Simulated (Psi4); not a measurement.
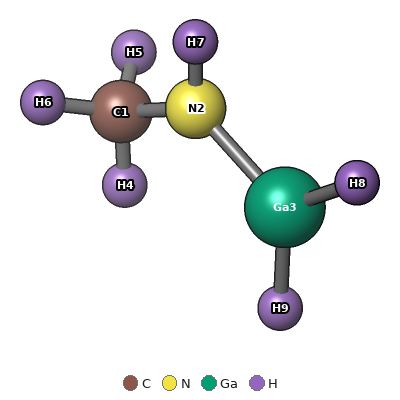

The molecule: CH₆GaN, SMILES C[NH][GaH2], singlet.

Unscaled harmonic wavenumbers and double-harmonic intensities, PBE0/def2-TZVP (dispersion D4), Psi4 1.11, at a geometry relaxed at this level, isolated molecule.

> Which lines are the most intense, and is the structure a minimum?

The most intense lines lie at 1999.0 cm⁻¹ (201.2 km/mol), 536.5 cm⁻¹ (136.4 km/mol) and 727.2 cm⁻¹ (101.5 km/mol). It has no imaginary mode, so it is a minimum.

```tsv
cm⁻¹	km/mol
156.9	4.8
230.2	0.9
276.3	12.7
499.6	55.9
536.5	136.4
607.2	27.2
648.0	83.9
727.2	101.5
1091.4	12.1
1138.0	0.0
1155.1	83.2
1400.4	21.2
1455.1	15.8
1483.1	2.8
1512.1	6.1
1993.8	94.4
1999.0	201.2
3003.3	99.1
3047.3	41.5
3107.3	19.0
3619.2	12.7
```

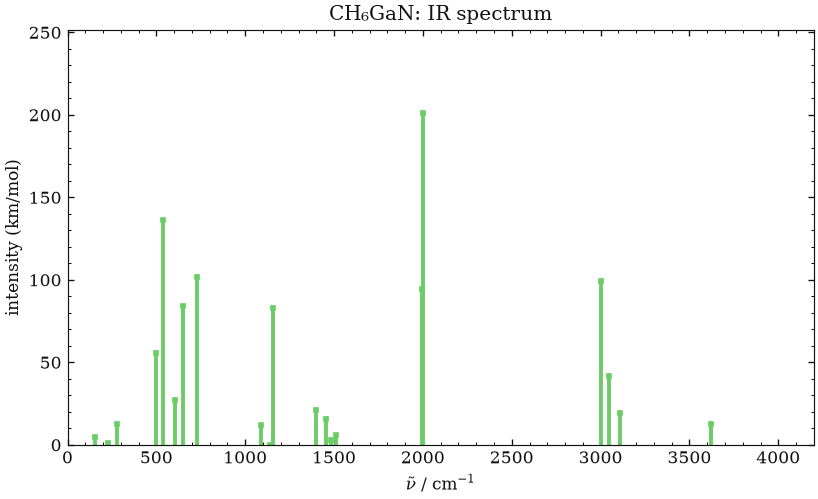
